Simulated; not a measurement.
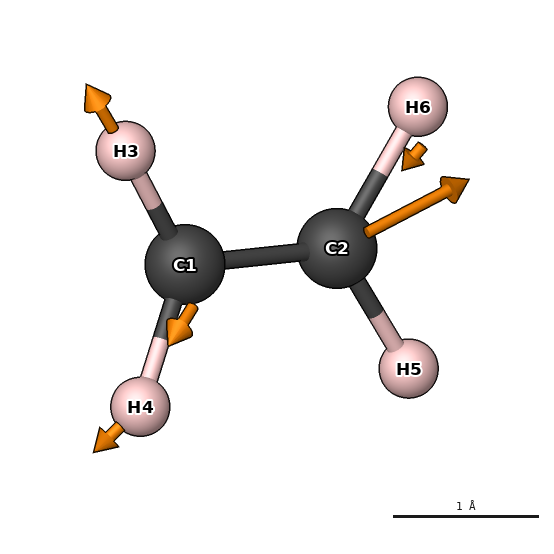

Arrows show the forces on the atoms, 0.2 Å of arrow for 1 eV/Å; forces under a tenth of the largest aren't drawn. Level of theory: PBE-D4/def2-TZVPP.

### On which atom is the force largest, and how large is it?

On C2: 4.42 eV/Å.

### Along which bond is the force strongest?

C1–C2, now 1.282 Å: the forces push its atoms apart, so a first step downhill lengthens it.

List the force components in the frame of the picture (x right, y up, z towards the viewer), in eV/Å.

```csv
atom,Fx,Fy,Fz
C1,−0.88,−1.42,0.98
C2,3.59,1.88,−1.77
H3,−0.96,1.63,0.98
H4,−0.98,−0.96,0.07
H5,−0.02,−0.23,−0.03
H6,−0.75,−0.89,−0.23
```

The PBE-D4/def2-TZVPP run behind this (6 atoms in its input) took 0.5 s (wall time) on 4 threads (processor not recorded). The program was a development build.
